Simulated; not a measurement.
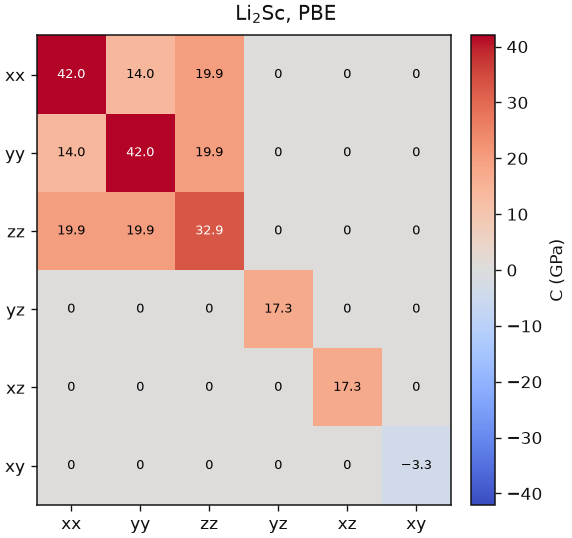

**Figure.** Stiffness matrix in Voigt order for Li₂Sc, space group I4/mmm (No. 139) (cell built by us, not taken from a database).

Its least eigenvalue is negative (−3.3 GPa), so the crystal is mechanically unstable.

Calculation: elastic stress-strain coefficients at zero temperature from small strains of the given cell, Voigt order xx yy zz yz xz xy, Cartesian axes of the cell vectors; plane waves with PAW datasets, Γ-centred k mesh. Level: PBE, no spin polarisation.

wave cutoff 420 eV; k mesh 18×18×18; occupations Fermi–Dirac; smearing width 0.15 eV; ions clamped; strain amplitude 0.005.

Starting cell:
```xyz
3
Lattice="-1.5319 1.5319 6.9355 1.5319 -1.5319 6.9355 1.5319 1.5319 -6.9355" Properties=species:S:1:pos:R:3 pbc="T T T"
Li    0.0000    0.0000    9.3305
Li    0.0000    0.0000    4.5406
Sc    0.0000    0.0000    0.0000
```

Note: metal sensitive to the k mesh.

Input file:
```
crystal:
  lattice:
    - [-1.5319153368, 1.5319153368, 6.9355305857]
    - [1.5319153368, -1.5319153368, 6.9355305857]
    - [1.5319153368, 1.5319153368, -6.9355305857]
  atoms:
    - { symbol: Li, position: [0.6726599447, 0.6726599447, 0.0] }
    - { symbol: Li, position: [0.3273400553, 0.3273400553, 0.0] }
    - { symbol: Sc, position: [0.0, 0.0, 0.0] }
basis:
  ecutwfc: 420
kpoints:
  mp_grid: { grid: [18, 18, 18] }
hamiltonian:
  xc: pbe
scf:
  occupations: { method: fermi_dirac, width: 0.15 }
output:
  forces: true
  stress: true
  eigenvalues: true
elastic:
  mode: clamped_ion
  amplitude: 0.005
  stencil: two_point
```

Timing: the PBE elastic-constant run behind this (3 atoms in its input) took 7.2 min (wall time) on one thread (processor not recorded). The program was a development build.
